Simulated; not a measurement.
# 1T-MgBr2 monolayer in a perpendicular field, part 2 of 2

What dipole does a perpendicular field induce in the 1T-MgBr2 monolayer, and does the gap follow? A positive field points along +c.

Plane-wave DFT, PBE-D3(BJ), built-in PAW.

So far, gap on the k-mesh (eV): step 2 (relaxation) 4.85.

## (3) Single point, field 0

A sawtooth potential applies the field, turning back in the middle of the vacuum. With the dipole correction the typed value is the field outside the slab. The induced dipole is small, so the SCF threshold is tight.

The cell differs from the one that the last finished run ended in (c 35.976 → 21.033 Å).

input.yaml

```yaml
crystal:
  lattice:
    - [3.8235404993, 0.0, 0.0]
    - [-1.9117702497, 3.3112832048, 0.0]
    - [0.0, 0.0, 21.033231108]
  atoms:
    - { symbol: Br, position: [0.6666666667, 0.3333333333, 0.4278943142] }
    - { symbol: Mg, position: [0.0, 0.0, 0.5] }
    - { symbol: Br, position: [0.3333333333, 0.6666666667, 0.5721056858] }
kpoints:
  mp_grid: { grid: [12, 12, 1] }
  band_path:
    path: [[0, 0, 0], [0.5, 0, 0], [0.33333333, 0.33333333, 0], [0, 0, 0]]
    npoints: 16
hamiltonian:
  xc: pbe
  dispersion: d3bj
scf:
  occupations: { method: fermi_dirac, width: 0.02585 }
  convergence: { dr2_threshold: 1.0e-10 }
efield:
  axis: 3
  dipole_correction: true
  ramp_position: 0.97
  ramp_width: 0.06
  amplitude: 0
output:
  dos: { projected: true, e_range: [-6, 5] }
  write_potential: true
  write_density: true
  volumetric_format: npy
  elf: true
```

The run is started by

```
dft run input.yaml --threads 2 --pin off --max-ram 3072MiB --backend cpu --events-out ev --progress --plain --runs-dir out
```

Numbers of over 12 decimals in the logs are rounded to 6 here.

Output:

```text
[...]
Crystal: 3 atoms, lattice volume = 266.298 Å³
Basis set: ecut = 420 eV, 5195 PW (Γ)
Bands: 16, of which v1, the nominal top of the filled ones, is band 12 counted from 1 (11 counted from 0)
Symmetry: 6 space group operations
k-points: 19 of 144 (time reversal used)
[...]
SCF iter   1: F=—  HF=-7495.264450 eV  |F-HF|=—  |Δ(HF+E_count)|=         —  Δρ=4.04e-4  dr2=7.10e-4  ethr=1.77e-3  p=0.000 e·Å  D=2.42e-14 V/Å  ΔV_dip=-0.00 eV  dr2_dipole=3.30e-9  V_vac-E_F(+/−)=4.82/4.82 eV  ⟨swp⟩=12.8  Hψ=2587  notcnv=0
efield: sawtooth ramp at fractional position 0.9700 (set: `efield.ramp_position`, or a place that a band, a saddle search or an elastic batch's reference lends), width 0.0600; the density the first Hamiltonian is built on has a dipole p = 0.000 e·Å; the dipole correction subtracts the counter field D = 2.42e-14 V/Å, which shifts the + side's vacuum level by -0.00 eV against the − side's; the planar-averaged density in the ramp window peaks in size at 2.6e-6 e/Å³
[...]
SCF iter   2: F=—  HF=-7495.265441 eV  |F-HF|=—  |Δ(HF+E_count)|=   9.91e-4  Δρ=2.42e-4  dr2=3.64e-4  ethr=2.96e-6  p=0.000 e·Å  D=3.35e-5 V/Å  ΔV_dip=-0.00 eV  dr2_dipole=1.06e-8  V_vac-E_F(+/−)=4.88/4.88 eV  ⟨swp⟩=3.6  Hψ=910  notcnv=0
[...]
SCF iter   9: F=-7495.265606 eV  HF=-7495.265606 eV  |F-HF|=4.09e-11  |Δ(HF+E_count)|=  3.03e-10  Δρ=7.72e-8  dr2=3.88e-11  ethr=1.00e-12  p=0.000 e·Å  D=5.52e-8 V/Å  ΔV_dip=-0.00 eV  dr2_dipole=4.93e-14  V_vac-E_F(+/−)=4.88/4.88 eV  ⟨swp⟩=3.3  Hψ=1076  notcnv=0
SCF 1 converged in 9 iterations: F = -7495.265606 eV  dr2 = 3.88e-11
[...]
NSCF: frozen V_eff on 49 k-points
efield: sawtooth ramp at fractional position 0.9700 (kept from the solve that this one continues, or follows in the run), width 0.0600; the density the first Hamiltonian is built on has a dipole p = 0.000 e·Å; the dipole correction subtracts the counter field D = 5.52e-8 V/Å, which shifts the + side's vacuum level by -0.00 eV against the − side's; the planar-averaged density in the ramp window peaks in size at 5.1e-7 e/Å³
WARN: The output density's exchange-correlation potential varies sharply where the density is thin. Do not read a vacuum level from v_tot or v_xc, or from such a field of the output density. On a cell that repeats whose density bears no net charge and no dipole along the vacuum's axis use v_es (v_loc + v_h of the components); under efield.dipole_correction with no amplitude use v_es + v_field, which holds any externa [...]
SCF converged after 9 iterations
Free energy (F): -7495.265606 eV
[...]
Internal energy: -7495.265606 eV  (E = F + TS)
E sigma→0 (E₀):  -7495.265606 eV
Fermi energy:    -1.923936 eV
Dipole field:    D = -0.000000 V/Å  (p = -0.000000 e·Å, saw-weighted, corrected)
Work function:   Φ+ = 4.8849 eV   Φ− = 4.8850 eV
Levels:          The Fermi level and band energies are counted from a zero that moves with the ramp; work functions are not
[...]
--- Band table (eV; the first three rows and the last of 19) ---
  k-point 0: bands = [... 8 lower, -4.6831, -4.6831, -4.3686, -4.3686, 0.4801, 1.6958, 2.6808, 2.7513]
  k-point 1: bands = [... 8 lower, -4.7557, -4.7519, -4.5883, -4.3903, 0.7525, 1.9762, 2.7599, 2.8301]
  k-point 2: bands = [... 8 lower, -5.0963, -4.9187, -4.7609, -4.4622, 1.3391, 2.4535, 2.9337, 3.0948]
  k-point 18: bands = [... 8 lower, -6.7186, -6.1201, -5.0357, -5.0357, 2.0109, 3.7222, 3.7222, 5.2134]
```

Elapsed: 6.3 s, on 2 threads of Intel Xeon at 2.60GHz (Ice Lake), shared host; peak memory 0.5 GiB.

In the SCF lines HF is the Harris–Foulkes energy and dr2 the Hartree energy of the density residual, in eV; the loop may stop once dr2 is under the threshold and the program's other checks hold. Hψ counts applications of the Hamiltonian.

This step gave:

```yaml
dipole_along_the_normal: -2.99e-7 e·Å
gap_along_the_path: 4.849 eV
smallest_direct_gap_along_the_path: 4.849 eV
ionisation_energy_upper_face: 7.330 eV
electron_affinity_upper_face: 2.481 eV
gap_the_smaller_of_path_and_mesh: 4.849 eV
```

Running mean over a fixed 2.8 Å (it still follows the layers) of the planar mean; the ramp of the sawtooth is left out. Table of electron's electrostatic potential energy less the Fermi level by z:

```
z (Å)  electron's electrostatic potential energy less the Fermi level (eV)
    3                                                                 4.88
    4                                                                 4.88
    5                                                                 4.88
    6                                                                 4.86
    7                                                                 4.16
    8                                                               -0.340
    9                                                                -3.84
   10                                                                -6.15
   11                                                                -6.13
   12                                                                -3.98
   13                                                               -0.495
   14                                                                 4.07
   15                                                                 4.85
   16                                                                 4.88
   17                                                                 4.88
   18                                                                 4.88
```

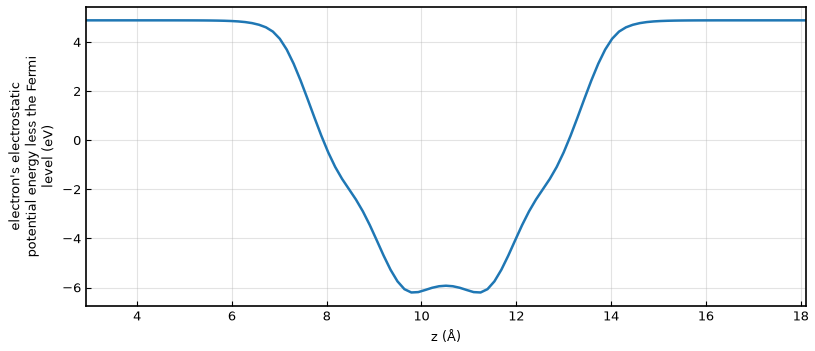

Electron's electrostatic potential energy less the Fermi level, plotted against z.

The density of states has structure finer than the step of the table below, so its rows give means over 0.5 eV, whole bins alone (the curve runs from -6 to 4.37 eV). Peaks (eV: height): -5.42: 5.07, -5.20: 11.2, -4.90: 4.94, -3.74: 5.89, -3.22: 7.99, -2.83: 16.2, 3.90: 5.30.

The density of states by energy, zero at the Fermi level of the run, which the smearing sets inside the gap; means over each step:

```
energy (eV)  density of states (states/eV a cell)
       -5.5                                  2.90
       -5.0                                  3.33
       -4.5                                  1.38
       -4.0                                  3.09
       -3.5                                  3.79
       -3.0                                  7.88
       -2.5                                  1.33
       -2.0                                     0
       -1.5                                     0
       -1.0                                     0
       -0.5                                     0
        0.0                                     0
        0.5                                     0
        1.0                                     0
        1.5                                     0
        2.0                                     0
        2.5                                 0.112
        3.0                                 0.598
        3.5                                  1.97
        4.0                                  1.54
```

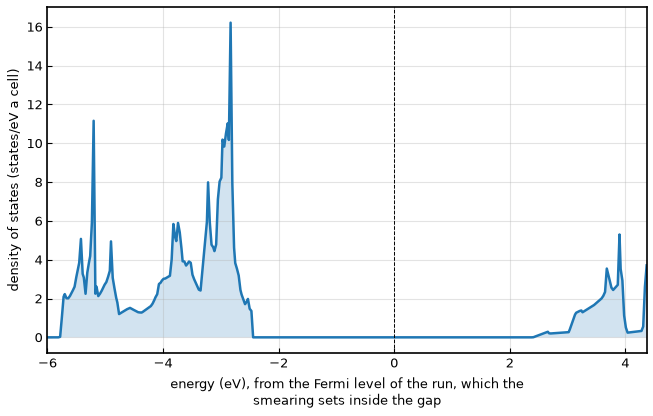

Density of states against energy.

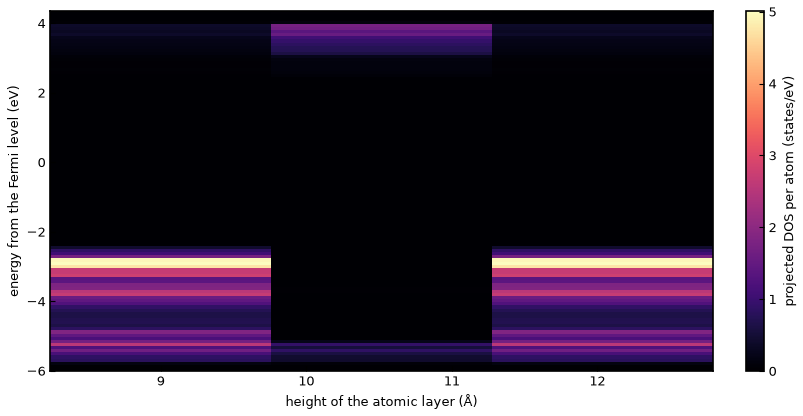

Projected DOS per atom over height of the atomic layer and energy from the Fermi level. Layers: Br Mg Br from below.

The electronic bands at the labelled points (eV, zero at the Fermi level of the run, which the smearing sets inside the gap):

```
point  band 9  band 10  band 11  band 12  band 13  band 14  band 15  band 16
    Γ   -2.76    -2.76    -2.44    -2.44     2.40     3.62     4.60     4.68
    M   -3.66    -3.53    -3.06    -2.87     3.02     4.35     4.86     6.14
    K   -4.79    -4.20    -3.11    -3.11     3.93     5.65     5.65     7.14
    Γ   -2.76    -2.76    -2.44    -2.44     2.40     3.62     4.60     4.68
```

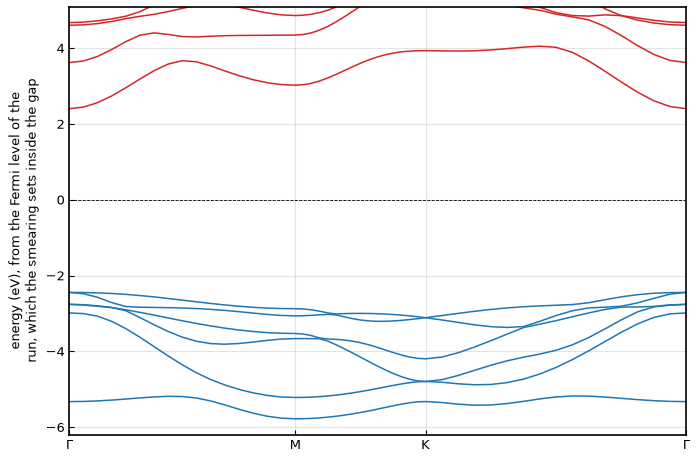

Electronic bands along the path; lines of filled and empty bands in two colours.

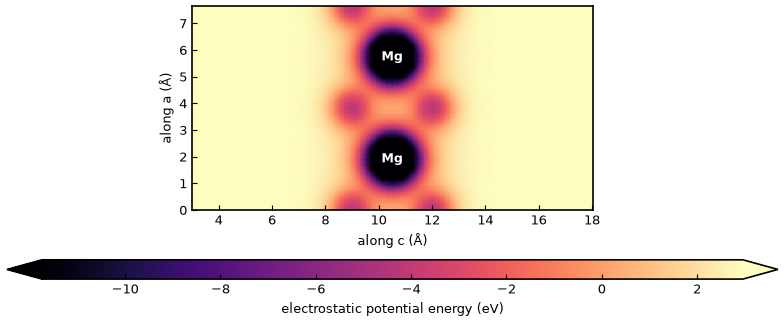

Electrostatic potential energy in the ca plane at fractional y = 0.000, with atoms of Mg within 0.2 Å of it. With pseudopotentials it is smooth inside the atoms' cores, unlike the true potential. The map starts off the cell's origin, so that atoms lie inside it. The far vacuum is left out of the map.

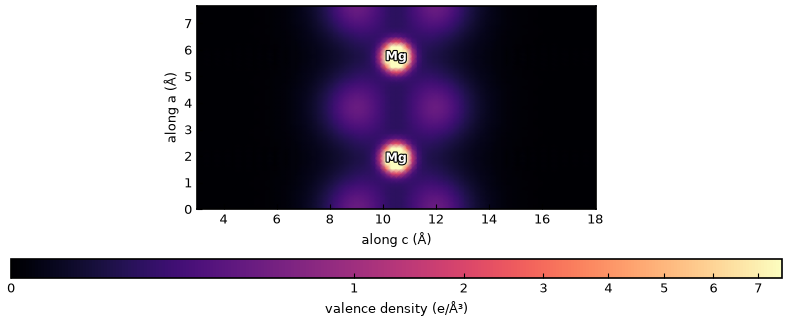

Valence density in the ca plane at fractional y = 0.000, with atoms of Mg within 0.2 Å of it. It is the smooth field of the valence electrons, not physical close to the nuclei. The map starts off the cell's origin, so that atoms lie inside it. The colour scale is stretched toward low values. The far vacuum is left out of the map.

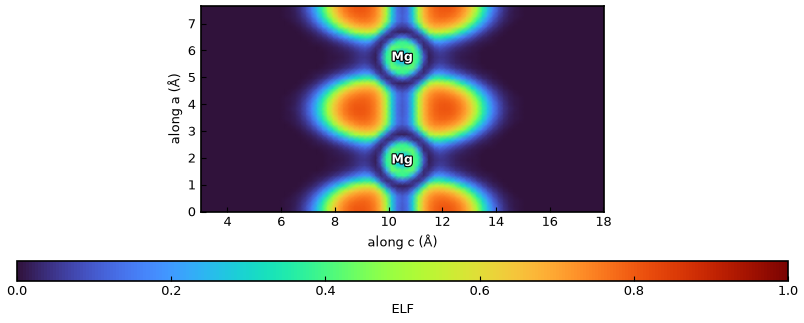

ELF in the ca plane at fractional y = 0.000, with atoms of Mg within 0.2 Å of it. It is the smooth field of the valence electrons, not physical close to the nuclei. The map starts off the cell's origin, so that atoms lie inside it. The far vacuum is left out of the map.

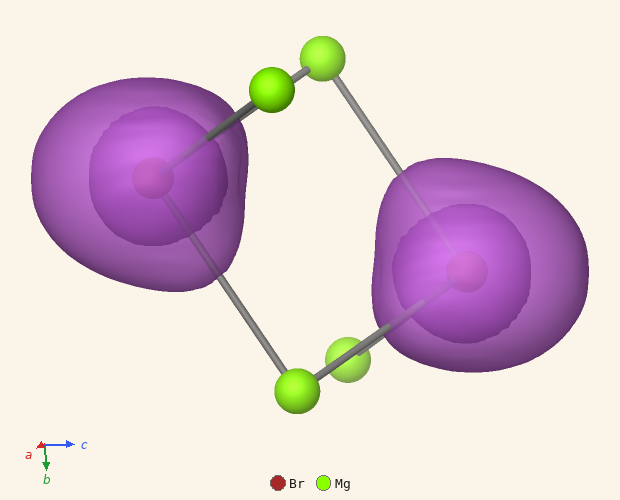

Surface of ELF = 0.83.

The gap is 4.85 eV, with the valence edge 7.33 eV and the conduction edge 2.48 eV under the upper vacuum level.

## (4) Atoms held, field 0.1 V/Å

Edit input.yaml of step 3 so:

```diff
@@ -25,5 +25,4 @@
   ramp_width: 0.06
-  amplitude: 0
+  amplitude: 0.1
 output:
-  dos: { projected: true, e_range: [-6, 5] }
   write_potential: true
@@ -31,2 +30 @@
   volumetric_format: npy
-  elf: true
```

Output:

```text
[...]
Crystal: 3 atoms, lattice volume = 266.298 Å³
Basis set: ecut = 420 eV, 5195 PW (Γ)
Bands: 16, of which v1, the nominal top of the filled ones, is band 12 counted from 1 (11 counted from 0)
Symmetry: 6 space group operations
k-points: 19 of 144 (time reversal used)
[...]
--- Band table (eV; the first three rows and the last of 19) ---
  k-point 0: bands = [... 8 lower, -4.6865, -4.6865, -4.3659, -4.3659, 0.4763, 1.6945, 2.4138, 2.9534]
  k-point 1: bands = [... 8 lower, -4.7573, -4.7550, -4.5857, -4.3880, 0.7482, 1.9720, 2.5080, 3.0227]
  k-point 2: bands = [... 8 lower, -5.0947, -4.9212, -4.7609, -4.4605, 1.3334, 2.4257, 2.7948, 3.2045]
  k-point 18: bands = [... 8 lower, -6.7046, -6.1196, -5.0531, -5.0180, 2.0102, 3.7105, 3.7305, 5.2000]
[key lines of the parts left out:]
SCF converged after 11 iterations
Free energy (F): -7495.267146 eV
Fermi energy:    -1.924593 eV
Dipole field:    D = 0.020931 V/Å  (p = 0.030803 e·Å, saw-weighted, corrected)
```

The job ended after 6.5 s (2 threads; peak memory 0.48 GiB; 13 s of CPU time).

The dipole is 0.0308 e·Å, and the gap 4.842 eV.

## (5) Atoms held, field -0.1 V/Å

Edit input.yaml of step 4 so:

```diff
@@ -25,3 +25,3 @@
   ramp_width: 0.06
-  amplitude: 0.1
+  amplitude: -0.1
 output:
```

Output:

```text
[...]
Crystal: 3 atoms, lattice volume = 266.298 Å³
Basis set: ecut = 420 eV, 5195 PW (Γ)
Bands: 16, of which v1, the nominal top of the filled ones, is band 12 counted from 1 (11 counted from 0)
Symmetry: 6 space group operations
k-points: 19 of 144 (time reversal used)
[...]
--- Band table (eV; the first three rows and the last of 19) ---
  k-point 0: bands = [... 8 lower, -4.6865, -4.6865, -4.3659, -4.3659, 0.4763, 1.6945, 2.4138, 2.9534]
  k-point 1: bands = [... 8 lower, -4.7573, -4.7550, -4.5857, -4.3880, 0.7482, 1.9720, 2.5080, 3.0227]
  k-point 2: bands = [... 8 lower, -5.0947, -4.9212, -4.7609, -4.4605, 1.3334, 2.4257, 2.7948, 3.2045]
  k-point 18: bands = [... 8 lower, -6.7046, -6.1196, -5.0531, -5.0180, 2.0102, 3.7105, 3.7305, 5.2000]
[key lines of the parts left out:]
SCF converged after 11 iterations
Free energy (F): -7495.267146 eV
Fermi energy:    -1.924593 eV
Dipole field:    D = -0.020931 V/Å  (p = -0.030803 e·Å, saw-weighted, corrected)
```

The job ended after 6.4 s (2 threads; peak memory 0.48 GiB).

The dipole is -0.0308 e·Å, and the gap 4.842 eV.

## (6) Response, atoms held

This step: plane-wave DFT, PBE-D3(BJ), built-in PAW; response to a field along the normal, atoms held.

The dipoles give the slope, and the difference of two potentials shows where the field is screened.

This step gave:

```yaml
equivalent_conductor_thickness_p_eps_0ae: 4.402 Å
distance_between_the_outer_atoms: 3.033 Å
```

Dipole of the cell against applied field:

```
applied field (V/Å)  dipole of the cell (e·Å)
            -0.1000                   -0.0308
             0.0000                   -3.0e-7
             0.1000                    0.0308
```

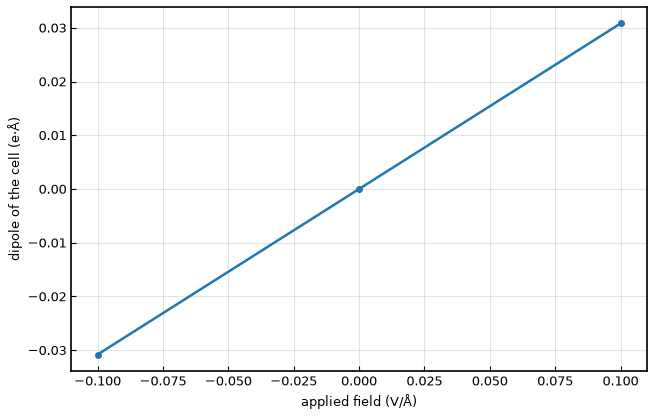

Dipole of the cell, plotted against applied field.

Local field over the applied field, running mean. From the potentials at -0.1 and 0.1 V/Å; running mean over 2.5 Å. Table of local field over applied field by z:

```
z (Å)  local field over applied field
    5                           0.998
    6                           0.977
    7                           0.836
    8                           0.517
    9                           0.254
   10                           0.232
   11                           0.232
   12                           0.250
   13                           0.505
   14                           0.827
   15                           0.975
   16                           0.998
```

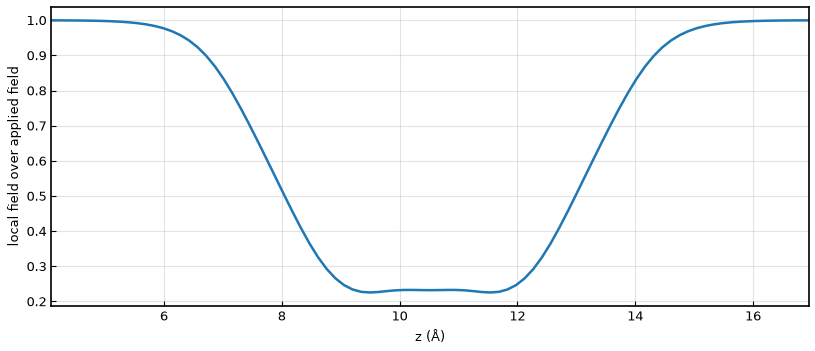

Local field over applied field, plotted against z.

Electrons, planar mean, per unit field. Table of induced electron density by z:

```
z (Å)  induced electron density (e/Å³ per V/Å)
    5                                   8.1e-6
    6                                   9.9e-5
    7                                   9.0e-4
    8                                  0.00362
    9                                   6.5e-4
   10                                 -0.00224
   11                                  0.00220
   12                                  -6.0e-4
   13                                 -0.00366
   14                                  -9.7e-4
   15                                  -1.1e-4
   16                                  -8.9e-6
```

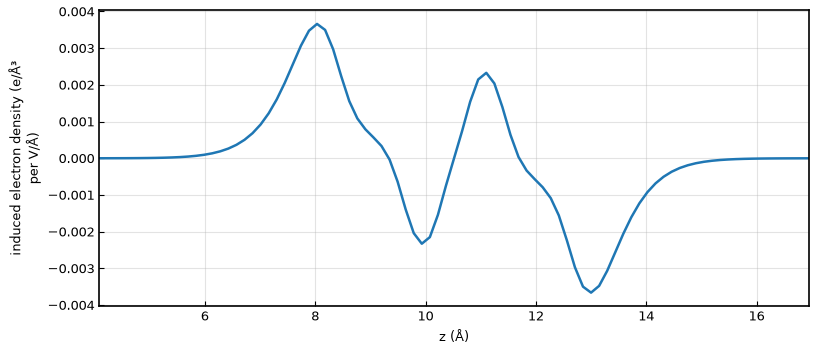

Induced electron density, plotted against z.

The smaller of the gaps on the path and on the k-mesh, counted as 0 under 0.03 eV; in a wide-gap layer a fall can come from a state in the tilted vacuum. The gap stays at 4.84 eV for applied field from -0.1 to 0.1 V/Å.

By hand: between -0.1 and 0.1 V/Å the dipole changes by 0.06161 e·Å, a slope of 0.3080 e·Å²/V. A perfect conductor of thickness t has p = ε₀AEt, so t = 180.95 × 0.3080 / 12.661 = 4.40 Å (e/ε₀ = 180.95 V·Å, A in Å²).

The induced dipole is that of a conductor 4.40 Å thick.

## (7) Results

```yaml
gap_without_field: 4.85 eV
ionisation_energy_upper_face: 7.33 eV
electron_affinity_upper_face: 2.48 eV
equivalent_conductor_thickness_atoms_held: 4.40 Å
```

What this shows: The induced dipole equals that of a perfect conductor 4.40 Å thick, while the outer atoms lie 3.03 Å apart; an out-of-plane ε follows only once a thickness t is chosen, by 1 − 1/ε = 4.40 Å / t. The gap stays within 0.01 eV of 4.85 eV over the fields run, up to 0.1 V/Å in size. Semilocal functionals give gaps that are too small, and excitons are not included. Spin-orbit coupling is left out.

[Logs are printed without paths, hosts, clocks, repeated set-up lines and the standing remarks that a program may print on its own settings, such as how far it seeks lower states.]

[Hosts, paths, dates, database ids (printed as entryN), source tags and the programs' standing remarks are cut or masked in the printed files.]

[Maps of the electrostatic potential energy from the program leave out the sawtooth potential of an applied field or a dipole correction, so their vacuum need not be flat; planar profiles and work functions include it.]
